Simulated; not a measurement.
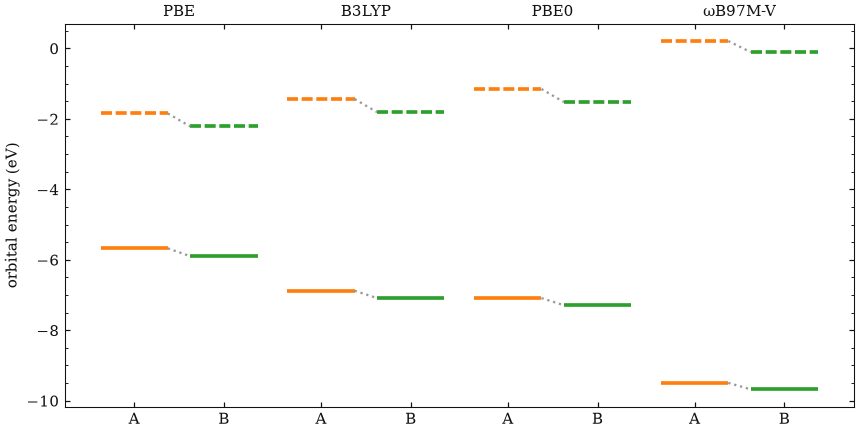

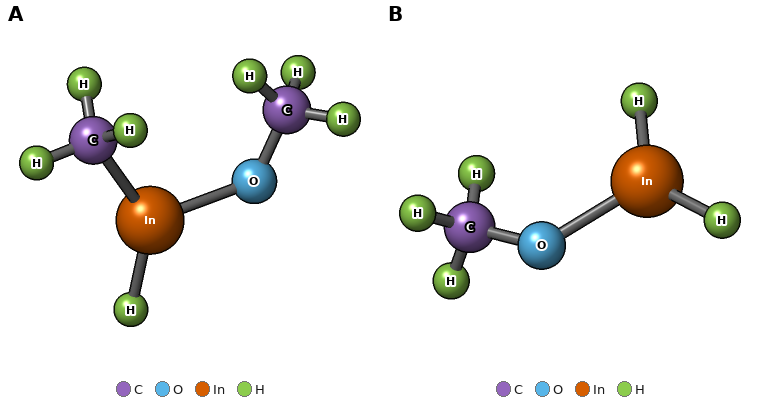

One change: A, C₂H₇InO (SMILES C[O][InH][CH3]), becomes B, CH₅InO (SMILES C[O][InH2]). CH₃ on In is replaced by H. HOMO (solid) and LUMO (dashed) computed in def2-TZVPP at PBE0-D4/def2-TZVP geometries, both minima by their frequencies, gas phase. Empty levels above zero depend strongly on the basis.

### What does the change do to HOMO and LUMO?

PBE: the HOMO falls by 0.22 eV, the LUMO falls by 0.37 eV, and the separation goes from 3.83 to 3.68 eV. B3LYP: the HOMO falls by 0.21 eV, the LUMO falls by 0.37 eV, and the separation goes from 5.44 to 5.28 eV. PBE0: the HOMO falls by 0.20 eV, the LUMO falls by 0.37 eV, and the separation goes from 5.93 to 5.77 eV. ωB97M-V: the HOMO falls by 0.18 eV, the LUMO falls by 0.31 eV, and the separation goes from 9.70 to 9.57 eV.

### Do the functionals agree on the effect?

They agree on the direction for both levels; the HOMO shift lies between −0.22 and −0.18 eV and the LUMO shift between −0.37 and −0.31 eV, while the separations themselves differ by up to 5.9 eV between functionals.

Known limits of this run: core potentials past krypton; spin-orbit coupling is left out, and with In it can shift these values; one conformer of each flexible molecule.
